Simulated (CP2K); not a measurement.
# [SiCl3]+ (SMILES Cl[Si+](Cl)Cl): PBE/TZV2P-MOLOPT-PBE-GTH (core potential)

Aim: the vertical singlet–triplet gap of [SiCl3]+ at PBE/TZV2P-MOLOPT-PBE-GTH (core potential), from 2 runs. 

The results are computed with CP2K 2026.2.

## Step 1: The structure to begin with

[SiCl3]+: 4 atoms, total charge +1, spin state singlet. As SMILES, `Cl[Si+](Cl)Cl`. Geometry: relaxed at PBE0-D4/def2-TZVP.

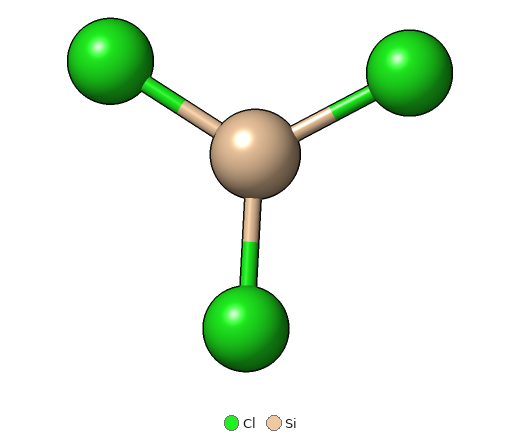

The structure, seen from a chosen angle (chlorine green, silicon light orange).

## Step 2: A single-point energy at PBE/TZV2P-MOLOPT-PBE-GTH (core potential)

molecule.xyz reads:

```xyz
4

Cl    -1.556000    -0.622300     0.990900
Si     0.000000    -0.000100    -0.000100
Cl     1.772000    -0.669600     0.449500
Cl    -0.216000     1.292000    -1.440300
```

molecule.inp reads:

```
&FORCE_EVAL
 METHOD Quickstep
 &DFT
  BASIS_SET_FILE_NAME BASIS_MOLOPT_UZH
  POTENTIAL_FILE_NAME POTENTIAL_UZH
  CHARGE 1
  MULTIPLICITY 1
  ! Quickstep
  &QS
   METHOD GPW
   EPS_DEFAULT 1.0E-10
  &END QS
  &MGRID
   CUTOFF 400
   REL_CUTOFF 50
   NGRIDS 4
  &END MGRID
  ! cluster boundary conditions
  &POISSON
   PERIODIC NONE
   POISSON_SOLVER MULTIPOLE
  &END POISSON
  ! SCF settings
  &SCF
   SCF_GUESS ATOMIC
   EPS_SCF 1.0E-06
   MAX_SCF 100
   ADDED_MOS 3
   &DIAGONALIZATION
    ALGORITHM STANDARD
   &END DIAGONALIZATION
   &MIXING
    METHOD PULAY_MIXING
    ALPHA 0.4
    NBUFFER 4
   &END MIXING
  &END SCF
  ! exchange and correlation
  &XC
   &XC_FUNCTIONAL PBE
   &END XC_FUNCTIONAL
  &END XC
  &PRINT
   &MOMENTS
    PERIODIC F
    REFERENCE COM
    MAX_MOMENT 1
   &END MOMENTS
   &MO ON
    ENERGIES T
    OCCUPATION_NUMBERS T
    NDIGITS 6
    &EACH
     QS_SCF 0
    &END EACH
    ADD_LAST NUMERIC
   &END MO
   &HIRSHFELD OFF
   &END HIRSHFELD
  &END PRINT
 &END DFT
 &SUBSYS
  ! box in angstrom
  &CELL
   ABC [angstrom] 10.3 9 9.4
   PERIODIC NONE
  &END CELL
  &TOPOLOGY
   COORD_FILE_NAME molecule.xyz
   COORD_FILE_FORMAT XYZ
   &CENTER_COORDINATES
   &END CENTER_COORDINATES
  &END TOPOLOGY
  &KIND Cl
   BASIS_SET TZV2P-MOLOPT-PBE-GTH-q7
   POTENTIAL GTH-PBE-q7
  &END KIND
  &KIND Si
   BASIS_SET TZV2P-MOLOPT-PBE-GTH-q4
   POTENTIAL GTH-PBE-q4
  &END KIND
 &END SUBSYS
&END FORCE_EVAL

&GLOBAL
 PROJECT_NAME molecule
 RUN_TYPE ENERGY
 PRINT_LEVEL MEDIUM
&END GLOBAL
```

Run with:

```
$ OMP_NUM_THREADS=1 cp2k.psmp molecule.inp > molecule.out
```

Output:

```text
CP2K| version string:                                       CP2K version 2026.2
[...]
 GLOBAL| Method name                                                        CP2K
[...]
 GLOBAL| Run type                                                         ENERGY
[...]
 DFT| Spin restricted Kohn-Sham (RKS) calculation                            RKS
 DFT| Multiplicity                                                             1
[...]
 DFT| Charge                                                                   1
[...]
 FUNCTIONAL| PBE:
 QS| Method:                                                                 GPW
[...]
 QS| Density cutoff [a.u.]:                                                200.0
[...]
 QS| Relative density cutoff [a.u.]:                                        25.0
[...]
                             - Atoms:                                          4
[...]
                             - Spherical basis functions:                    116
[...]
 Number of electrons:                                                         24
[...]
     1 NoMix/Diag. 0.40E+00    1.1     0.64542806       -48.4335015355 -4.84E+01
[...]
    19 Pulay/Diag. 0.40E+00    1.2     0.00000022       -48.6710608916  8.65E-07
  *** SCF run converged in    19 steps ***
[...]
  Overlap energy of the core charge distribution:               0.00000002184273
  Self energy of the core charge distribution:               -111.36342681719779
  Core Hamiltonian energy:                                     25.12834445851488
  Hartree energy:                                              47.24932693210050
  Exchange-correlation energy:                                 -9.68530548687217
  Total energy:                                               -48.67106089161184
[...]
                     Mulliken Population Analysis
 #  Atom  Element  Kind  Atomic population                           Net charge
       1     Cl       1          6.965472                              0.034528
       2     Si       2          3.104755                              0.895245
       3     Cl       1          6.964421                              0.035579
       4     Cl       1          6.965352                              0.034648
 # Total charge                             24.000000                  1.000000
[...]
  Dipole moment [Debye]
    X=  0.4185493E-02 Y=  0.9037891E-02 Z= -0.1196752E-01  Total=      0.0155700
 ENERGY| Total FORCE_EVAL ( QS ) energy [hartree]            -48.671060891611845
[...]
```

It took 25 s on 1 thread of Arm Neoverse V1, shared host; peak memory 1 GiB.

## Step 3: The triplet

calc.inp reads:

```
&GLOBAL
  PROJECT_NAME calc
  RUN_TYPE ENERGY
  PRINT_LEVEL MEDIUM
&END
&FORCE_EVAL
  METHOD QUICKSTEP
  &DFT
    BASIS_SET_FILE_NAME BASIS_MOLOPT_UZH
    POTENTIAL_FILE_NAME POTENTIAL_UZH
    CHARGE 1
    MULTIPLICITY 3
    SPIN_POLARIZED T
    &QS
      METHOD GPW
      EPS_DEFAULT 1.0E-10
    &END
    ! plane-wave cutoff in Ry
    &MGRID
      CUTOFF 400
      REL_CUTOFF 50
      NGRIDS 4
    &END
    &POISSON
      PERIODIC NONE
      POISSON_SOLVER MULTIPOLE
    &END
    &SCF
      SCF_GUESS ATOMIC
      EPS_SCF 1.0E-06
      MAX_SCF 30
      &OT
        MINIMIZER DIIS
        PRECONDITIONER FULL_ALL
      &END
      &OUTER_SCF
        EPS_SCF 1.0E-06
        MAX_SCF 10
      &END
    &END
    &XC
      &XC_FUNCTIONAL PBE
      &END
    &END
    ! extra output
    &PRINT
      &MOMENTS
        PERIODIC F
        REFERENCE COM
        MAX_MOMENT 1
      &END
      &MO_CUBES
        NLUMO 5
        NHOMO -1
        WRITE_CUBE F
      &END
      &HIRSHFELD OFF
      &END
    &END
  &END
  &SUBSYS
    ! box in angstrom
    &CELL
      ABC 10.3 9 9.4
      PERIODIC NONE
    &END
    &COORD
      Cl    -1.556000    -0.622300     0.990900
      Si     0.000000    -0.000100    -0.000100
      Cl     1.772000    -0.669600     0.449500
      Cl    -0.216000     1.292000    -1.440300
    &END
    &TOPOLOGY
      &CENTER_COORDINATES
      &END
    &END
    &KIND Cl
      BASIS_SET TZV2P-MOLOPT-PBE-GTH-q7
      POTENTIAL GTH-PBE-q7
    &END
    &KIND Si
      BASIS_SET TZV2P-MOLOPT-PBE-GTH-q4
      POTENTIAL GTH-PBE-q4
    &END
  &END
&END
```

Run with:

```
$ OMP_NUM_THREADS=1 cp2k.psmp calc.inp > calc.out
```

Output:

```text
CP2K| version string:                                       CP2K version 2026.2
[...]
 GLOBAL| Method name                                                        CP2K
[...]
 GLOBAL| Run type                                                         ENERGY
[...]
 DFT| Spin unrestricted (spin-polarized) Kohn-Sham calculation               UKS
 DFT| Multiplicity                                                             3
[...]
 DFT| Charge                                                                   1
[...]
 FUNCTIONAL| PBE:
 QS| Method:                                                                 GPW
[...]
 QS| Density cutoff [a.u.]:                                                200.0
[...]
 QS| Relative density cutoff [a.u.]:                                        25.0
[...]
                             - Atoms:                                          4
[...]
                             - Spherical basis functions:                    116
[...]
 Number of electrons:                                                         13
[...]
     1 OT DIIS     0.15E+00    1.8     0.05800125       -47.4641538634 -4.75E+01
[...]
     7 OT DIIS     0.15E+00    1.9     0.00000091       -48.4913766257 -4.14E-09
  *** SCF run converged in     7 steps ***
[...]
  Overlap energy of the core charge distribution:               0.00000002184273
  Self energy of the core charge distribution:               -111.36342681719779
  Core Hamiltonian energy:                                     25.29832790327666
  Hartree energy:                                              47.23792699814643
  Exchange-correlation energy:                                 -9.66420473179256
  Total energy:                                               -48.49137662572453
[...]
                     Mulliken Population Analysis
 #  Atom  Element  Kind  Atomic population (alpha,beta) Net charge  Spin moment
       1     Cl       1         3.630172     3.239827     0.130001     0.390345
       2     Si       2         2.109065     1.284459     0.606477     0.824606
       3     Cl       1         3.630237     3.238967     0.130796     0.391270
       4     Cl       1         3.630527     3.236748     0.132726     0.393779
 # Total charge and spin       13.000000    11.000000     1.000000     2.000000
[...]
  Dipole moment [Debye]
    X=  0.9929570E-03 Y=  0.2262250E-01 Z= -0.2241752E-01  Total=      0.0318639
[...]
 HOMO - LUMO gap [eV] :    0.408791
 ENERGY| Total FORCE_EVAL ( QS ) energy [hartree]            -48.491376625724527
[...]
```

It took 74 s on 1 thread of Arm Neoverse V1, shared host; peak memory 0.95 GiB.

## Step 4: Summary of results

At PBE/TZV2P-MOLOPT-PBE-GTH (core potential):

```
                                        quantity         value
                           singlet: total energy  -48.67106 Eh
                            singlet: HOMO energy     -14.01 eV
                            singlet: LUMO energy      -9.06 eV
                          singlet: HOMO–LUMO gap       4.95 eV
                           triplet: total energy  -48.49138 Eh
     triplet: HOMO energy (highest over α and β)      -9.17 eV
                                   triplet: ⟨S²⟩         2.007
vertical energy of the triplet above the singlet      4.889 eV
```

What this shows: At this shape the triplet lies 4.89 eV (113 kcal/mol) above the singlet.
